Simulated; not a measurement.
## Run report: Ra2PdSi6, geometry relaxation (part 1 of 2)

System: Ra2PdSi6 (defect cell, 9 atoms in the cell).
Method: DFT PBE, scalar-relativistic, plane waves, PAW, no spin polarisation.

It belongs to a series of runs on one base structure; here: one Pd removed, atoms relaxed. Figures and captions count atoms from 1; the log counts them from 0 in places.

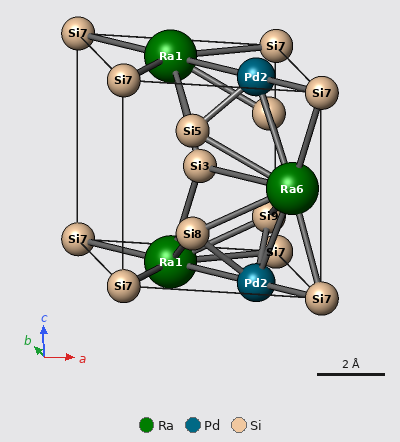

Fig. 1: The structure as given in the input (ball-and-stick view of the reduced cell, seen slightly off an axis; atoms are numbered from 1 in the order of the input).

Input file:
```yaml
crystal:
  lattice:
    - [-2.2385723307, 2.2385723307, 5.2520101567]
    - [2.2385723307, -2.2385723307, 5.2520101567]
    - [4.4771446614, 4.4771446614, -10.5040203135]
  atoms:
    - { symbol: Ra, position: [0.6164270387, 0.6164270387, 0.0] }
    - { symbol: Pd, position: [0.2651877042, 0.2651877042, 0.0] }
    - { symbol: Si, position: [0.995833208, 0.995833208, 0.5] }
    - { symbol: Si, position: [0.3696260145, 0.8696260145, 0.25] }
    - { symbol: Si, position: [0.8696260145, 0.3696260145, 0.25] }
    - { symbol: Ra, position: [0.6164270387, 0.6164270387, 0.5] }
    - { symbol: Si, position: [0.995833208, 0.995833208, 1.0] }
    - { symbol: Si, position: [0.3696260145, 0.8696260145, 0.75] }
    - { symbol: Si, position: [0.8696260145, 0.3696260145, 0.75] }
basis:
  ecutwfc: 600
  ecutrho_ratio: 5
kpoints:
  mp_grid: { grid: [4, 4, 4] }
hamiltonian:
  xc: pbe
scf:
  occupations: { method: gaussian, width: 0.05 }
output:
  forces: true
  stress: true
  eigenvalues: true
relax:
  f_tol: 0.03
  max_steps: 30
```

Launched with:
```bash
dft run input.yaml --threads 8 --pin off --max-ram 12288MiB --backend cpu --events-out ev --progress --plain --runs-dir out
```

Log:
```
Warning: output.stress: scf.convergence.dr2_threshold = 1e-7 eV (the SCF's general default) is looser than the 9e-10 eV advised for a printed stress (1e-10 eV for each atom of the cell: 9). What an SCF threshold leaves in a stress goes as its square root, and in the free energy as the threshold itself, and one threshold admits the most on a small cell: of the crystals measured, under no hybrid functional and no lock of the moments, on runs that ended without the residual-converged pass, on stresses that held no estimate of that error, the worst erred by over 100 MPa in a component at 1e-7 eV an atom and by under 5 at 1e-10. Every solve of this run answers to scf.convergence.dr2_threshold, and the tensor of one is reported: a single SCF on the reported geometry and on this run's grids (its basis.xc_grid and basis.ecutrho_ratio typed), with scf.convergence.dr2_threshold at 9e-10 eV or tighter, prints it and tightens no other solve. Else set scf.convergence.dr2_threshold to 9e-10 eV or tighter. The threshold is an SCF's pass mark: one that does not reach it within its budget of iterations ends unconverged, or closes short of it on a stop that the run arms, and scf.convergence.dr2_threshold's page says what that costs each kind of run
Engine: dft, aarch64-unknown-linux-gnu
Pseudopotentials: kind: paw
Pseudopotential: Ra, paw, valence charge 20, recommended cutoff 540 eV (normal), Ra.paw
Pseudopotential: Pd, paw, valence charge 18, recommended cutoff 420 eV (normal), Pd.paw
Pseudopotential: Si, paw, valence charge 4, recommended cutoff 420 eV (normal), Si.paw
Functional definition: PBE
  parameter kappa = 0.804
  parameter beta = 0.06672455060314922
  exchange = pbe_x(kappa = kappa, mu = beta*pi^2/3)
  correlation = pbe_c(beta = beta)
Crystal: 9 atoms, lattice volume = 210.551 Å³
Basis set: ecut = 600 eV, 7037 PW (Γ), exchange–correlation on 120×120×240 points (8 copies of the dense FFT grid, shifted against one another)
Bands: 50, of which v1, the nominal top of the filled ones, is band 41 counted from 1 (40 counted from 0)
Symmetry: 4 space group operations
Space group: Amm2 (ITA 38), of the structure as read, at distance tolerance 5.9e-5 Å
k-points: 21 of 64 (time reversal used)
Non-local potential: Ra, projectors of the file, l = 0: 3, l = 1: 3, l = 2: 3, l = 3: 3
Non-local potential: Pd, projectors of the file, l = 0: 2, l = 1: 2, l = 2: 2, l = 3: 1
Non-local potential: Si, projectors of the file, l = 0: 2, l = 1: 2, l = 2: 2
PAW form: soft (Blöchl's): semilocal exchange-correlation on the pseudo side does not see the compensation charge
PAW one-centre angular grid: Ra, 590 points (default); XC on 64 Gauss nodes
PAW one-centre angular grid: Pd, 590 points (default); XC on 64 Gauss nodes
PAW one-centre angular grid: Si, 110 points (default); XC on 64 Gauss nodes
Initial density: superposition of atomic densities (chi_scale 0.1, normalization cell, long waves kept (reshape's long-wave potential 0.01 eV rms))
Initial wavefunctions: pseudopotential atomic-orbital guess
Functional: x = pbe(κ = 0.804, μ = 0.2195149727645171), c = pbe(β = 0.06672455060314922)
SCF iter   1: F=—  HF=-41548.622777 eV  |F-HF|=—  |Δ(HF+E_count)|=         —  Δρ=3.04e-1  dr2=4.85e2  ethr=3.10e-3  ⟨swp⟩=11.0  Hψ=5413  notcnv=0  defer=1
preconditioner: auto → Kerker (q_TF=auto, 2.331 Å⁻¹)  [metal: Δε(μ)=0.042 eV  Ē_g=8.470 eV  σ=0.050 eV  W_gap=0.39  n_scr=56 (ndim 8)  ℏωp=18.1 eV  f_vac=0.000  D(μ)=5.76/eV (n_scr^D=32)]
SCF iter   2: F=—  HF=-41521.842539 eV  |F-HF|=—  |Δ(HF+E_count)|=    2.68e1  Δρ=1.68e-1  dr2=6.86e1  ethr=3.10e-3  ⟨swp⟩=8.2  Hψ=5419  notcnv=0  defer=72
SCF iter   3: F=—  HF=-41507.992468 eV  |F-HF|=—  |Δ(HF+E_count)|=    1.39e1  Δρ=6.88e-2  dr2=1.49e1  ethr=3.10e-3  ⟨swp⟩=4.6  Hψ=2798  notcnv=0  defer=69
SCF iter   4: F=—  HF=-41505.402258 eV  |F-HF|=—  |Δ(HF+E_count)|=    2.59e0  Δρ=1.15e-2  dr2=4.79e-1  ethr=3.10e-3  ⟨swp⟩=5.1  Hψ=2783  notcnv=0  defer=69
SCF iter   5: F=—  HF=-41505.277884 eV  |F-HF|=—  |Δ(HF+E_count)|=   1.24e-1  Δρ=6.40e-3  dr2=1.32e-1  ethr=5.84e-4  ⟨swp⟩=4.6  Hψ=1940  notcnv=0  defer=65
SCF iter   6: F=—  HF=-41505.255572 eV  |F-HF|=—  |Δ(HF+E_count)|=   2.23e-2  Δρ=1.57e-3  dr2=1.33e-2  ethr=1.61e-4  ⟨swp⟩=3.2  Hψ=1540  notcnv=0  defer=63
SCF iter   7: F=—  HF=-41505.254095 eV  |F-HF|=—  |Δ(HF+E_count)|=   1.48e-3  Δρ=6.04e-4  dr2=2.57e-3  ethr=1.62e-5  ⟨swp⟩=1.8  Hψ=1249  notcnv=0  defer=63
SCF iter   8: F=—  HF=-41505.253771 eV  |F-HF|=—  |Δ(HF+E_count)|=   3.24e-4  Δρ=3.30e-4  dr2=7.70e-4  ethr=3.13e-6  ⟨swp⟩=1.6  Hψ=1078  notcnv=0  defer=63
SCF iter   9: F=—  HF=-41505.253674 eV  |F-HF|=—  |Δ(HF+E_count)|=   9.67e-5  Δρ=1.39e-4  dr2=1.42e-4  ethr=9.39e-7  ⟨swp⟩=1.9  Hψ=1048  notcnv=0  defer=63
SCF iter  10: F=-41505.253656 eV  HF=-41505.253657 eV  |F-HF|=3.78e-7  |Δ(HF+E_count)|=   1.76e-5  Δρ=1.14e-5  dr2=5.96e-7  ethr=2.74e-8  ⟨swp⟩=14.5  Hψ=6046  notcnv=0
SCF 1 converged in 10 iterations: F = -41505.253656 eV  dr2 = 5.96e-7
  greatest PAW one-centre occupation: 0.999 electrons in one spin orbital (limit 2), on the Pd atom at site 1 (counted from 0), in its partial waves of l = 0
relax step   1: F+E_penalty+E_count = -41505.25365631 eV  Δ(F+E_penalty+E_count) = +0.000e0 eV  max|allowed force component| = 8.841e-1 eV/Å  Δτ_max = 0.0000 Å  (10 SCF iters, dr2 threshold 2.25e-5 eV, accepted)
Initial density: handed on by an earlier stage of this run
Initial wavefunctions: those handed on with the density
iter 1 solved again at ethr=2.90e-4 eV; its pass at ethr=3.10e-3 eV (dr2=2.38e-1 eV) is discarded
SCF iter   1: F=—  HF=-41505.438653 eV  |F-HF|=—  |Δ(HF+E_count)|=         —  Δρ=7.04e-3  dr2=2.40e-1  ethr=2.90e-4  ⟨swp⟩=1.0  Hψ=4140  notcnv=0  defer=51
preconditioner: auto → Kerker (q_TF=auto, 2.331 Å⁻¹)  [metal: Δε(μ)=0.012 eV  Ē_g=7.986 eV  σ=0.050 eV  W_gap=0.13  n_scr=56 (ndim 8)  ℏωp=18.1 eV  f_vac=0.000  D(μ)=5.44/eV (n_scr^D=28)]
SCF iter   2: F=—  HF=-41505.399317 eV  |F-HF|=—  |Δ(HF+E_count)|=   3.93e-2  Δρ=4.10e-3  dr2=9.81e-2  ethr=2.90e-4  ⟨swp⟩=1.4  Hψ=1002  notcnv=0  defer=51
SCF iter   3: F=—  HF=-41505.374983 eV  |F-HF|=—  |Δ(HF+E_count)|=   2.43e-2  Δρ=1.18e-3  dr2=4.79e-3  ethr=1.20e-4  ⟨swp⟩=3.0  Hψ=1961  notcnv=0  defer=53
SCF iter   4: F=—  HF=-41505.374903 eV  |F-HF|=—  |Δ(HF+E_count)|=   8.03e-5  Δρ=1.20e-3  dr2=3.84e-3  ethr=5.84e-6  ⟨swp⟩=2.0  Hψ=1710  notcnv=0  defer=53
SCF iter   5: F=—  HF=-41505.374378 eV  |F-HF|=—  |Δ(HF+E_count)|=   5.25e-4  Δρ=2.71e-4  dr2=2.37e-4  ethr=4.68e-6  ⟨swp⟩=2.1  Hψ=1593  notcnv=0  defer=59
SCF iter   6: F=-41505.374380 eV  HF=-41505.374384 eV  |F-HF|=4.62e-6  |Δ(HF+E_count)|=   6.23e-6  Δρ=7.42e-5  dr2=1.58e-5  ethr=5.96e-8  ⟨swp⟩=10.5  Hψ=5250  notcnv=0
SCF 2 converged in 6 iterations: F = -41505.374380 eV  dr2 = 1.58e-5
relax step   2: F+E_penalty+E_count = -41505.37437964 eV  Δ(F+E_penalty+E_count) = -1.207e-1 eV  max|allowed force component| = 5.065e-1 eV/Å  Δτ_max = 0.2000 Å  (6 SCF iters, dr2 threshold 4.88e-5 eV, accepted)
SCF iter   1: F=—  HF=-41505.426692 eV  |F-HF|=—  |Δ(HF+E_count)|=         —  Δρ=3.15e-3  dr2=4.60e-2  ethr=5.59e-4  ⟨swp⟩=4.6  Hψ=2477  notcnv=0  defer=60
preconditioner: auto → Kerker (q_TF=auto, 2.331 Å⁻¹)  [metal: Δε(μ)=0.015 eV  Ē_g=8.006 eV  σ=0.050 eV  W_gap=0.17  n_scr=56 (ndim 8)  ℏωp=18.1 eV  f_vac=0.000  D(μ)=7.45/eV (n_scr^D=66)]
SCF iter   2: F=—  HF=-41505.420786 eV  |F-HF|=—  |Δ(HF+E_count)|=   5.91e-3  Δρ=1.72e-3  dr2=1.69e-2  ethr=5.61e-5  ⟨swp⟩=1.1  Hψ=1223  notcnv=0  defer=58
SCF iter   3: F=—  HF=-41505.417122 eV  |F-HF|=—  |Δ(HF+E_count)|=   3.66e-3  Δρ=3.33e-4  dr2=6.46e-4  ethr=2.06e-5  ⟨swp⟩=2.2  Hψ=1482  notcnv=0  defer=58
SCF iter   4: F=—  HF=-41505.417035 eV  |F-HF|=—  |Δ(HF+E_count)|=   8.74e-5  Δρ=1.45e-4  dr2=1.13e-4  ethr=7.88e-7  ⟨swp⟩=2.0  Hψ=1487  notcnv=0  defer=58
SCF iter   5: F=—  HF=-41505.417026 eV  |F-HF|=—  |Δ(HF+E_count)|=   8.79e-6  Δρ=6.50e-5  dr2=1.65e-5  ethr=1.38e-7  ⟨swp⟩=2.0  Hψ=1456  notcnv=0  defer=58
SCF iter   6: F=-41505.417024 eV  HF=-41505.417025 eV  |F-HF|=8.63e-7  |Δ(HF+E_count)|=   7.45e-7  Δρ=2.45e-5  dr2=2.81e-6  ethr=1.96e-8  ⟨swp⟩=11.3  Hψ=4536  notcnv=0
SCF 3 converged in 6 iterations: F = -41505.417024 eV  dr2 = 2.81e-6
relax step   3: F+E_penalty+E_count = -41505.41702424 eV  Δ(F+E_penalty+E_count) = -4.264e-2 eV  max|allowed force component| = 9.336e-2 eV/Å  Δτ_max = 0.0587 Å  (6 SCF iters, dr2 threshold 1.60e-5 eV, accepted)
SCF iter   1: F=—  HF=-41505.433803 eV  |F-HF|=—  |Δ(HF+E_count)|=         —  Δρ=2.09e-3  dr2=1.59e-2  ethr=4.12e-4  ⟨swp⟩=3.9  Hψ=2085  notcnv=0  defer=57
preconditioner: auto → Kerker (q_TF=auto, 2.331 Å⁻¹)  [metal: Δε(μ)=0.019 eV  Ē_g=8.028 eV  σ=0.050 eV  W_gap=0.22  n_scr=56 (ndim 8)  ℏωp=18.1 eV  f_vac=0.000  D(μ)=7.03/eV (n_scr^D=58)]
SCF iter   2: F=—  HF=-41505.432504 eV  |F-HF|=—  |Δ(HF+E_count)|=   1.30e-3  Δρ=1.25e-3  dr2=6.62e-3  ethr=1.93e-5  ⟨swp⟩=1.0  Hψ=1219  notcnv=0  defer=57
SCF iter   3: F=—  HF=-41505.431414 eV  |F-HF|=—  |Δ(HF+E_count)|=   1.09e-3  Δρ=2.00e-4  dr2=2.24e-4  ethr=8.08e-6  ⟨swp⟩=2.0  Hψ=1303  notcnv=0  defer=57
SCF iter   4: F=—  HF=-41505.431402 eV  |F-HF|=—  |Δ(HF+E_count)|=   1.19e-5  Δρ=9.97e-5  dr2=5.58e-5  ethr=2.73e-7  ⟨swp⟩=2.3  Hψ=1475  notcnv=0  defer=57
SCF iter   5: F=—  HF=-41505.431414 eV  |F-HF|=—  |Δ(HF+E_count)|=   1.19e-5  Δρ=4.34e-5  dr2=9.17e-6  ethr=6.80e-8  ⟨swp⟩=2.0  Hψ=1249  notcnv=0  defer=57
SCF iter   6: F=—  HF=-41505.431413 eV  |F-HF|=—  |Δ(HF+E_count)|=   1.23e-6  Δρ=1.74e-5  dr2=9.95e-7  ethr=1.12e-8  ⟨swp⟩=2.0  Hψ=1605  notcnv=0  defer=57
SCF iter   7: F=—  HF=-41505.431413 eV  |F-HF|=—  |Δ(HF+E_count)|=   7.78e-9  Δρ=6.00e-6  dr2=1.16e-7  ethr=1.21e-9  ⟨swp⟩=2.4  Hψ=1654  notcnv=0  defer=57
SCF iter   8: F=-41505.431413 eV  HF=-41505.431413 eV  |F-HF|=1.08e-9  |Δ(HF+E_count)|=   2.75e-8  Δρ=1.90e-6  dr2=1.73e-8  ethr=1.22e-10  ⟨swp⟩=11.7  Hψ=4428  notcnv=0
SCF 4 converged in 8 iterations: F = -41505.431413 eV  dr2 = 1.73e-8
relax step   4: F+E_penalty+E_count = -41505.43141291 eV  Δ(F+E_penalty+E_count) = -1.439e-2 eV  max|allowed force component| = 9.217e-2 eV/Å  Δτ_max = 0.0489 Å  (8 SCF iters, accepted)
SCF iter   1: F=—  HF=-41505.466825 eV  |F-HF|=—  |Δ(HF+E_count)|=         —  Δρ=6.32e-3  dr2=1.23e-1  ethr=1.98e-3  ⟨swp⟩=5.1  Hψ=2977  notcnv=0  defer=17
preconditioner: auto → Kerker (q_TF=auto, 2.331 Å⁻¹)  [metal: Δε(μ)=0.018 eV  Ē_g=8.039 eV  σ=0.050 eV  W_gap=0.20  n_scr=56 (ndim 8)  ℏωp=18.1 eV  f_vac=0.001  D(μ)=5.20/eV (n_scr^D=28)]
SCF iter   2: F=—  HF=-41505.453343 eV  |F-HF|=—  |Δ(HF+E_count)|=   1.35e-2  Δρ=3.83e-3  dr2=5.12e-2  ethr=1.50e-4  ⟨swp⟩=1.0  Hψ=1219  notcnv=0  defer=53
SCF iter   3: F=—  HF=-41505.445010 eV  |F-HF|=—  |Δ(HF+E_count)|=   8.33e-3  Δρ=6.33e-4  dr2=1.67e-3  ethr=6.24e-5  ⟨swp⟩=2.1  Hψ=1351  notcnv=0  defer=53
SCF iter   4: F=—  HF=-41505.444953 eV  |F-HF|=—  |Δ(HF+E_count)|=   5.64e-5  Δρ=2.96e-4  dr2=4.61e-4  ethr=2.04e-6  ⟨swp⟩=2.0  Hψ=1405  notcnv=0  defer=53
SCF iter   5: F=—  HF=-41505.444923 eV  |F-HF|=—  |Δ(HF+E_count)|=   3.07e-5  Δρ=1.54e-4  dr2=1.30e-4  ethr=5.62e-7  ⟨swp⟩=2.0  Hψ=1475  notcnv=0  defer=53
SCF iter   6: F=—  HF=-41505.444919 eV  |F-HF|=—  |Δ(HF+E_count)|=   3.91e-6  Δρ=6.75e-5  dr2=1.86e-5  ethr=1.58e-7  ⟨swp⟩=2.0  Hψ=1278  notcnv=0  defer=53
SCF iter   7: F=—  HF=-41505.444924 eV  |F-HF|=—  |Δ(HF+E_count)|=   5.02e-6  Δρ=2.07e-5  dr2=1.57e-6  ethr=2.27e-8  ⟨swp⟩=2.0  Hψ=1498  notcnv=0  defer=53
SCF iter   8: F=—  HF=-41505.444924 eV  |F-HF|=—  |Δ(HF+E_count)|=   4.06e-7  Δρ=6.63e-6  dr2=1.98e-7  ethr=1.91e-9  ⟨swp⟩=2.0  Hψ=1266  notcnv=0  defer=53
SCF iter   9: F=-41505.444924 eV  HF=-41505.444924 eV  |F-HF|=4.51e-9  |Δ(HF+E_count)|=   7.61e-8  Δρ=1.79e-6  dr2=1.83e-8  ethr=1.22e-10  ⟨swp⟩=11.7  Hψ=4433  notcnv=0
SCF 5 converged in 9 iterations: F = -41505.444924 eV  dr2 = 1.83e-8
relax step   5: F+E_penalty+E_count = -41505.44492424 eV  Δ(F+E_penalty+E_count) = -1.351e-2 eV  max|allowed force component| = 3.421e-1 eV/Å  Δτ_max = 0.1574 Å  (9 SCF iters, accepted)
SCF iter   1: F=—  HF=-41505.464241 eV  |F-HF|=—  |Δ(HF+E_count)|=         —  Δρ=1.68e-3  dr2=7.39e-3  ethr=7.94e-5  ⟨swp⟩=3.9  Hψ=2282  notcnv=0  defer=57
preconditioner: auto → Kerker (q_TF=auto, 2.331 Å⁻¹)  [metal: Δε(μ)=0.012 eV  Ē_g=8.023 eV  σ=0.050 eV  W_gap=0.13  n_scr=56 (ndim 8)  ℏωp=18.1 eV  f_vac=0.001  D(μ)=6.41/eV (n_scr^D=56)]
SCF iter   2: F=—  HF=-41505.463368 eV  |F-HF|=—  |Δ(HF+E_count)|=   8.73e-4  Δρ=8.09e-4  dr2=1.76e-3  ethr=9.01e-6  ⟨swp⟩=1.2  Hψ=1223  notcnv=0  defer=57
SCF iter   3: F=—  HF=-41505.463086 eV  |F-HF|=—  |Δ(HF+E_count)|=   2.82e-4  Δρ=2.19e-4  dr2=1.93e-4  ethr=2.15e-6  ⟨swp⟩=2.4  Hψ=1296  notcnv=0  defer=57
iter 4 did not close the SCF: its close was put off for the readings that it lacked (scf_convergence_deferred on its scf_iter line)
SCF iter   4: F=-41505.463045 eV  HF=-41505.463052 eV  |F-HF|=7.04e-6  |Δ(HF+E_count)|=   3.40e-5  Δρ=5.55e-5  dr2=1.36e-5  ethr=2.35e-7  ⟨swp⟩=2.1  Hψ=1472  notcnv=0  defer=57
iter 5 did not close the SCF: its close was put off for the readings that it lacked (scf_convergence_deferred on its scf_iter line)
SCF iter   5: F=-41505.463050 eV  HF=-41505.463051 eV  |F-HF|=9.61e-7  |Δ(HF+E_count)|=   1.35e-6  Δρ=1.95e-5  dr2=1.76e-6  ethr=1.66e-8  ⟨swp⟩=2.0  Hψ=1486  notcnv=0  defer=57
SCF iter   6: F=-41505.463051 eV  HF=-41505.463051 eV  |F-HF|=8.83e-8  |Δ(HF+E_count)|=   1.88e-7  Δρ=6.67e-6  dr2=2.10e-7  ethr=2.14e-9  ⟨swp⟩=9.7  Hψ=3777  notcnv=0
SCF 6 converged in 6 iterations: F = -41505.463051 eV  dr2 = 2.10e-7
relax step   6: F+E_penalty+E_count = -41505.46305075 eV  Δ(F+E_penalty+E_count) = -1.813e-2 eV  max|allowed force component| = 7.163e-2 eV/Å  Δτ_max = 0.0463 Å  (6 SCF iters, dr2 threshold 1.00e-4 eV, accepted)
SCF iter   1: F=—  HF=-41505.467395 eV  |F-HF|=—  |Δ(HF+E_count)|=         —  Δρ=1.76e-3  dr2=8.53e-3  ethr=4.89e-5  ⟨swp⟩=3.8  Hψ=2354  notcnv=0  defer=57
preconditioner: auto → Kerker (q_TF=auto, 2.331 Å⁻¹)  [metal: Δε(μ)=0.007 eV  Ē_g=8.015 eV  σ=0.050 eV  W_gap=0.07  n_scr=56 (ndim 8)  ℏωp=18.1 eV  f_vac=0.001  D(μ)=5.18/eV (n_scr^D=28)]
SCF iter   2: F=—  HF=-41505.465680 eV  |F-HF|=—  |Δ(HF+E_count)|=   1.71e-3  Δρ=9.45e-4  dr2=2.64e-3  ethr=1.04e-5  ⟨swp⟩=1.6  Hψ=1232  notcnv=0  defer=57
SCF iter   3: F=—  HF=-41505.465018 eV  |F-HF|=—  |Δ(HF+E_count)|=   6.62e-4  Δρ=1.78e-4  dr2=1.35e-4  ethr=3.22e-6  ⟨swp⟩=2.1  Hψ=1480  notcnv=0  defer=57
SCF iter   4: F=—  HF=-41505.465005 eV  |F-HF|=—  |Δ(HF+E_count)|=   1.39e-5  Δρ=7.51e-5  dr2=2.24e-5  ethr=1.65e-7  ⟨swp⟩=2.1  Hψ=1609  notcnv=0  defer=57
SCF iter   5: F=—  HF=-41505.465014 eV  |F-HF|=—  |Δ(HF+E_count)|=   9.35e-6  Δρ=3.30e-5  dr2=6.32e-6  ethr=2.73e-8  ⟨swp⟩=2.1  Hψ=1566  notcnv=0  defer=57
SCF iter   6: F=—  HF=-41505.465014 eV  |F-HF|=—  |Δ(HF+E_count)|=   2.51e-7  Δρ=1.36e-5  dr2=8.38e-7  ethr=7.70e-9  ⟨swp⟩=2.0  Hψ=1230  notcnv=0  defer=57
SCF iter   7: F=—  HF=-41505.465014 eV  |F-HF|=—  |Δ(HF+E_count)|=   2.84e-8  Δρ=5.41e-6  dr2=1.49e-7  ethr=1.02e-9  ⟨swp⟩=2.1  Hψ=1555  notcnv=0  defer=57
SCF iter   8: F=-41505.465014 eV  HF=-41505.465014 eV  |F-HF|=2.38e-9  |Δ(HF+E_count)|=   2.16e-8  Δρ=1.93e-6  dr2=1.26e-8  ethr=1.22e-10  ⟨swp⟩=11.7  Hψ=4279  notcnv=0
SCF 7 converged in 8 iterations: F = -41505.465014 eV  dr2 = 1.26e-8
relax step   7: F+E_penalty+E_count = -41505.46501367 eV  Δ(F+E_penalty+E_count) = -1.963e-3 eV  max|allowed force component| = 2.887e-2 eV/Å  Δτ_max = 0.0211 Å  (8 SCF iters, accepted)
```

Run time: the PBE relaxation behind this (9 atoms in its input) needed 70 s (wall time) on 8 threads of Arm Neoverse N1, with a peak memory of 1.7 GiB. The host was shared, so the time is rough. The program was a development build.
